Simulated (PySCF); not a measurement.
EPR calculation of CuH2S2

The run: EPR calculation of CuH2S2 (Cu(SH)2), multiplicity 2. Method and program: UKS PBE, IGLO-III on S, def2-TZVP-core on Cu, pcH-1 on H, non-relativistic, mean-field spin-orbit, GIAO (PySCF 2.14.0).

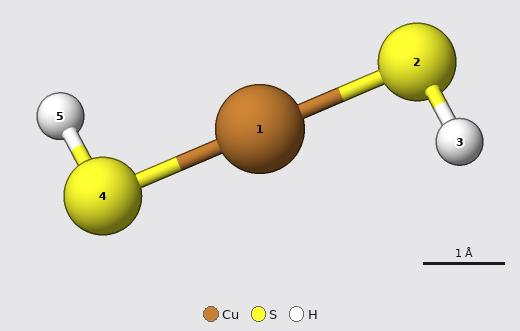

*The structure as given in the input (ball-and-stick view, seen at a tilt; atoms are numbered from 1 in the order of the input). Sticks mark near contacts.*

**Input file**
```
{"job": {"kind": "epr", "xc": "PBE"}, "charge": 0, "multiplicity": 2}
Cu     0.000681    -0.000438    -0.000243
S     -0.079971     0.021184     2.132626
H      1.171884     0.515500     2.286449
S      0.079714    -0.021004    -2.133136
H     -1.172308    -0.515243    -2.285696
```

The first line tells a small driver script what to run in PySCF; the rest is the geometry in Å.

**Output**
```
UKS, coarse grid
  cycle   1  E = -2423.39959156  |g| = 7.40e+00
  cycle   2  E = -2364.87669282  |g| = 1.64e+01
  cycle   3  E = -2428.14724343  |g| = 7.14e+00
  cycle   4  E = -2434.53189470  |g| = 3.49e+00
  cycle   5  E = -2417.37678207  |g| = 7.34e+00
  cycle   6  E = -2434.79345391  |g| = 3.14e+00
  cycle   7  E = -2436.79490691  |g| = 1.73e+00
  cycle   8  E = -2437.58168437  |g| = 2.51e-01
  cycle   9  E = -2437.58715242  |g| = 1.83e-01
  cycle  10  E = -2437.54015178  |g| = 2.91e-01
  cycle  11  E = -2437.61435464  |g| = 1.79e-02
  cycle  12  E = -2437.61428555  |g| = 2.15e-02
  cycle  13  E = -2437.61444284  |g| = 1.12e-02
  cycle  14  E = -2437.61448414  |g| = 2.55e-03
  cycle  15  E = -2437.61448692  |g| = 8.01e-04
UKS, final grid
  cycle   1  E = -2437.61451169  |g| = 3.23e-03
  cycle   2  E = -2437.61440187  |g| = 2.15e-02
  cycle   3  E = -2437.61451413  |g| = 1.05e-03
  cycle   4  E = -2437.61451439  |g| = 6.25e-04
  cycle   5  E = -2437.61451473  |g| = 1.44e-04
  cycle   6  E = -2437.61451474  |g| = 2.53e-05
  cycle   7  E = -2437.61451474  |g| = 3.85e-06
E = -2437.61451474 Eh   <S^2> = 0.7522 (exact 0.7500)
g shifts (ppm)      1          2          3
  rmc          -517       -517       -517
  gc              1         44        117
  oz_so       24057      50516      81027
  total       23541      50044      80628
hyperfine (MHz)  atom isotope    a_iso     a_fc   dipolar eigenvalues
    0  63Cu     -79.82    -143.66   -188.86     88.41    100.45
    1   33S       6.80       7.07    -34.72    -33.19     67.90
    2    1H     -16.27     -16.31     -7.67     -0.56      8.23
    3   33S       6.80       7.07    -34.72    -33.18     67.90
    4    1H     -16.27     -16.31     -7.67     -0.56      8.23
```

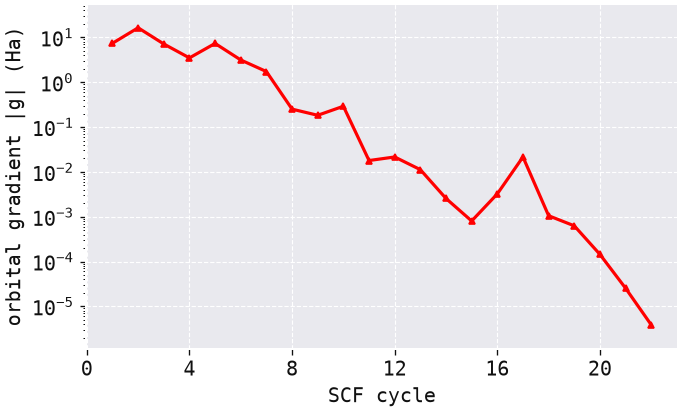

*Convergence of the self-consistent field: orbital gradient |g| against the SCF cycle.*

All cycles printed in the log are drawn one after another.

**Results in brief**

- outcome: converged
- total energy: −2437.614515 hartree
- ⟨S²⟩: 0.752
- isotropic g: 2.0537
- hardware: 1 CPU thread, shared host
- wall time: 17 s
- peak memory: 0.8 GiB

The electronic state found may not be the lowest one.
